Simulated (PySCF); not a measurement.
## Run report: C₃H₁₂GaNO, excited-state calculation

The run: excited-state calculation of C₃H₁₂GaNO. Method and program: TDDFT PBE0/def2-SVPD, vertical, gas phase, core orbitals frozen in the response (PySCF 2.14.0).

The geometry comes from this level: GFN2-xTB.

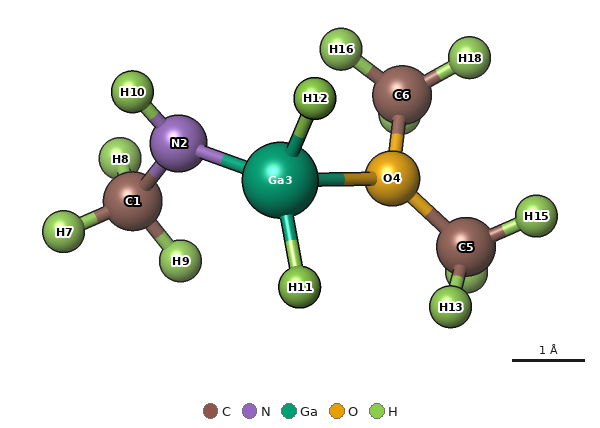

*The input geometry (ball-and-stick view, seen at a tilt; atoms are numbered from 1 in the order of the input). Sticks mark near contacts.*

Bond lengths as drawn: C–H 1.09 to 1.10 Å, C–N 1.46 Å, C–O 1.41 Å, Ga–H 1.55 Å, Ga–N 1.84 Å, Ga–O 2.13 Å and H–N 1.02 Å.

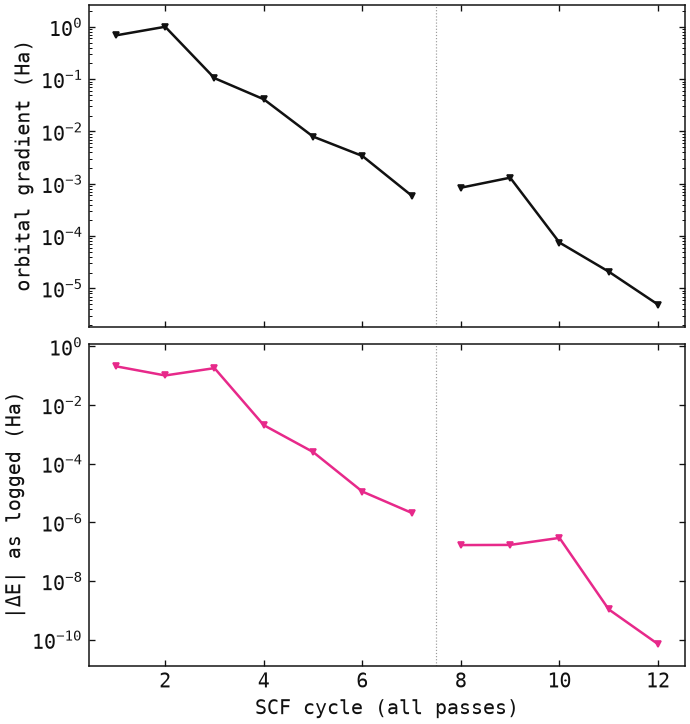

*Convergence of the self-consistent field: orbital gradient and size of the energy change against the SCF cycle. The dotted line marks the change from a coarse to the final integration grid.*

The first 7 cycles use a coarse grid, the final grid takes over at cycle 8, and the field converges after 12 cycles in all.

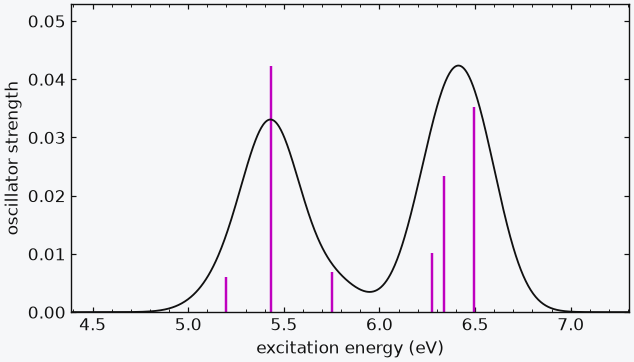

*Computed excitations as sticks (degenerate states added up, dark ones marked on the axis), with a Gaussian envelope of 0.35 eV full width at half maximum, scaled to the tallest.*

Of the 6 states the lowest lies at 5.20 eV (f = 0.006); the strongest line is at 5.43 eV, or 228 nm (f = 0.042).

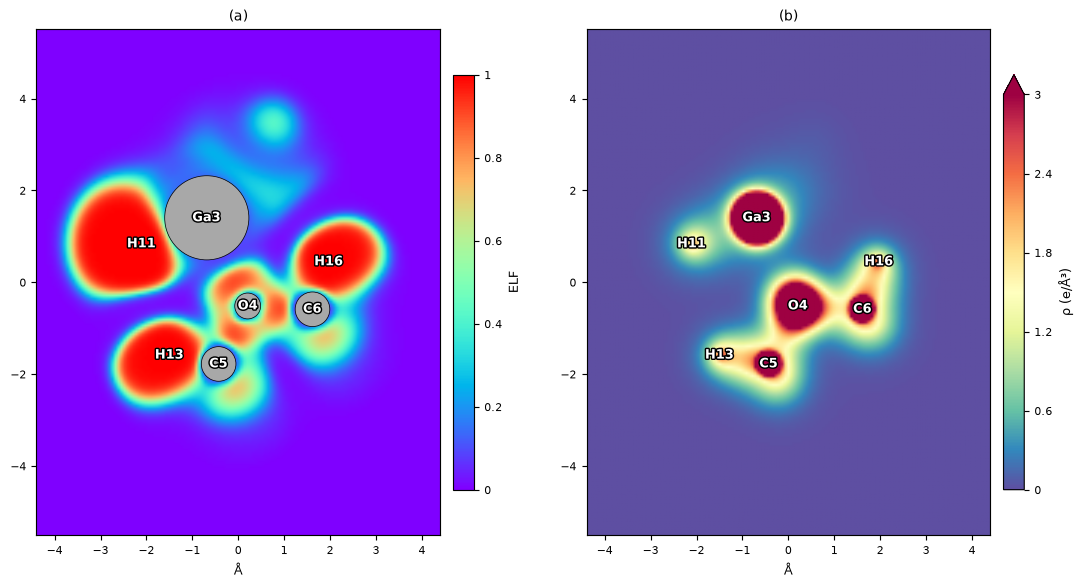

*(a) ELF; (b) electron density on the plane of atoms C5, O4 and C6. Grey discs, where drawn, cover atomic cores.*

Atoms in the plane: Ga, O, C and H.

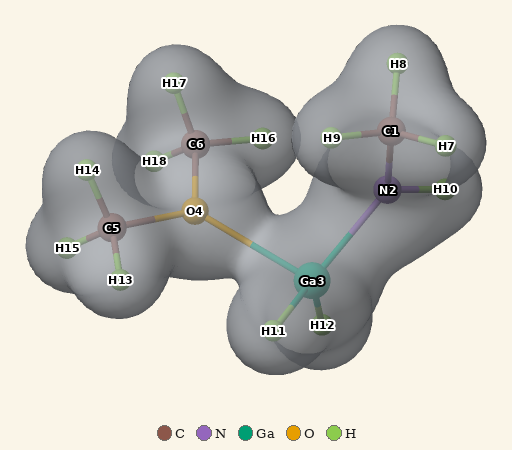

*Isosurface of the electron density at 0.2 e/Å³ (grey), seen at an oblique angle.*

At this value the surface is in one piece. On the grid the lowest density along these lines, outside the cores, is 1.7 e/Å³ (C–O, 1.41 Å), 1.8 e/Å³ (C–N, 1.46 Å), 0.86 e/Å³ (Ga–N, 1.84 Å) and 0.36 e/Å³ (Ga–O, 2.13 Å).

The input and output of the run follow.

Input
```
{"job": {"kind": "uv", "xc": "PBE0", "basis": "def2-SVPD", "nstates": 6, "ntriplets": 2}, "charge": 0, "multiplicity": 1}
C      2.455357     0.377604     0.718483
N      1.503021     1.283050     0.082467
Ga     0.354088     0.864164    -1.286240
O     -1.013725    -0.383234    -0.241804
C     -1.572390    -1.611201    -0.659192
C     -1.556366     0.105966     0.967594
H      3.487024     0.547514     0.389339
H      2.427291     0.478955     1.811102
H      2.184837    -0.649739     0.463442
H      1.793564     2.245329     0.225811
H      0.673281    -0.247414    -2.320960
H     -0.580592     2.040633    -1.652713
H     -1.079428    -1.875000    -1.594903
H     -1.390219    -2.391546     0.087275
H     -2.649766    -1.510826    -0.826429
H     -1.039867     1.046262     1.169018
H     -1.372787    -0.598837     1.785264
H     -2.632083     0.284637     0.870788
```

The first line tells a small driver script what to run in PySCF; the rest is the geometry in Å.

Run as:
```bash
OMP_NUM_THREADS=1 python <driver script> task.json out
```

The program's output
```
coarse grid: 62920 points
cycle   1  E = -2175.3057329945  dE = -2.088e-01  |g| = 6.861e-01  |ddm| = 5.776e+00
cycle   2  E = -2175.2041231471  dE =  1.016e-01  |g| = 1.003e+00  |ddm| = 2.008e+00
cycle   3  E = -2175.3849152890  dE = -1.808e-01  |g| = 1.045e-01  |ddm| = 1.293e+00
cycle   4  E = -2175.3869735024  dE = -2.058e-03  |g| = 4.126e-02  |ddm| = 1.468e-01
cycle   5  E = -2175.3872238043  dE = -2.503e-04  |g| = 7.985e-03  |ddm| = 5.259e-02
cycle   6  E = -2175.3872350263  dE = -1.122e-05  |g| = 3.407e-03  |ddm| = 1.392e-02
cycle   7  E = -2175.3872371367  dE = -2.110e-06  |g| = 5.949e-04  |ddm| = 3.696e-03
final grid: 133584 points
cycle   8  E = -2175.3872100873  dE = -1.678e-07  |g| = 8.414e-04  |ddm| = 1.525e-02
cycle   9  E = -2175.3872099174  dE =  1.699e-07  |g| = 1.308e-03  |ddm| = 2.799e-03
cycle  10  E = -2175.3872102124  dE = -2.950e-07  |g| = 7.526e-05  |ddm| = 1.403e-03
cycle  11  E = -2175.3872102134  dE = -1.077e-09  |g| = 2.092e-05  |ddm| = 1.378e-04
cycle  12  E = -2175.3872102135  dE = -7.049e-11  |g| = 4.909e-06  |ddm| = 3.205e-05
converged SCF energy = -2175.3872102135

Static polarisability (au): isotropic 84.216, principal 80.158 81.580 90.909

Singlet excitations
state   eV       nm        f      main configurations
  1   5.1995    238.5   0.00601   H->L 0.66, H->L+1 0.16, H->L+2 0.16
  2   5.4350    228.1   0.04235   H->L+1 0.77, H->L 0.20
  3   5.7529    215.5   0.00682   H->L+2 0.76, H->L 0.13
  4   6.2772    197.5   0.01014   H->L+3 0.93
  5   6.3350    195.7   0.02338   H->L+4 0.52, H->L+5 0.24, H->L+6 0.20
  6   6.4954    190.9   0.03529   H->L+6 0.70, H->L+4 0.23

Triplet excitations (Tamm-Dancoff, eV): 4.9492 5.0588
```

Key numbers

```tsv
quantity	value
outcome	converged
total energy	−2175.387210 hartree
HOMO	−5.82 eV
LUMO	0.35 eV
dipole moment	3.69 D
mean polarisability	84.22 a.u.
lowest singlet excitation	5.20 eV
hardware	1 CPU thread, shared host
wall time	55 s
peak memory	0.99 GiB
```

Spin–orbit coupling is left out, which matters for the heavy atoms.

Hardware: one thread of Arm Neoverse V1. The machine was shared with other jobs.
